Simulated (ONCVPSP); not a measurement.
```
Element                 : holmium (Ho)
Generator               : ONCVPSP 4.0.1
Type                    : optimised norm-conserving Vanderbilt (ONCV)
Functional              : PBEsol
Relativity              : scalar-relativistic
Frozen core             : [Kr] 4d10
Valence charge          : 21
Reference configuration : 4f11 5s2 5p6 6s2
Partial waves           : 5s+6s: rc 2.35 bohr, ncon 5, nbas 8, qcut 6.2 1/bohr, 2 projectors; 5p: rc 1.70 bohr, ncon 4, nbas 8, qcut 4.8 1/bohr, 2 projectors, debl 3.9 Ha; d scattering state at 0.38 Ha: rc 2.10 bohr, ncon 4, nbas 7, qcut 4.3 1/bohr, 3 projectors, debl 2.7 Ha; 4f: rc 1.10 bohr, ncon 4, nbas 9, qcut 16.7 1/bohr, 2 projectors, debl 3.1 Ha
Local potential         : polynomial inside 0.95 bohr (lpopt 5, dvloc0 2 Ha)
Core correction         : Teter function, fcfact 2.25, rcfact 1.55
```

In the d channel the program set the typed energies aside and used 0.050, 2.750, 5.450 Ha.

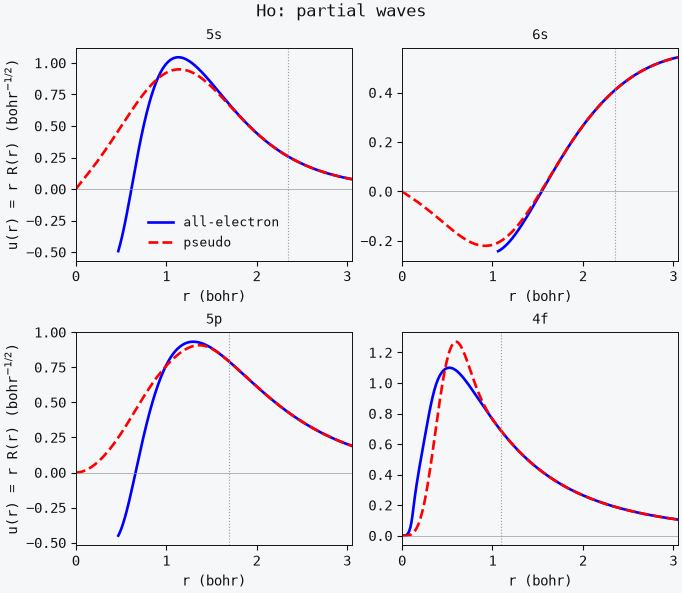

All-electron valence functions (solid) with their pseudo partners (dashed). Dotted lines mark the matching radii. The all-electron curves start outside the innermost oscillations, which aren't drawn.

Pseudo-waves: 5s has no node; 6s has a node at about 1.5 bohr; 5p has no node; 4f has no node. A node in 6s is expected, since a lower shell of the same l is also in the valence and the two must stay orthogonal.

* Cutoffs needed: 114 Ha and 128 Ha (the cutoffs at which the residual kinetic energy of the hardest occupied pseudo-wave falls to 1 and 0.1 mHa per electron)
* Ghost test: GHOST(-) flagged for s at -123.5 eV; GHOST(+) flagged for p at 147.0 eV
* Configuration tests: 1 of 4 tests not solved
* rms error of d²Exc/dni dnj: 5.78 mHa without and 3.25 mHa with the model core

Time and hardware: the ONCVPSP run behind this took 6.8 s of wall time on one thread (processor not recorded).
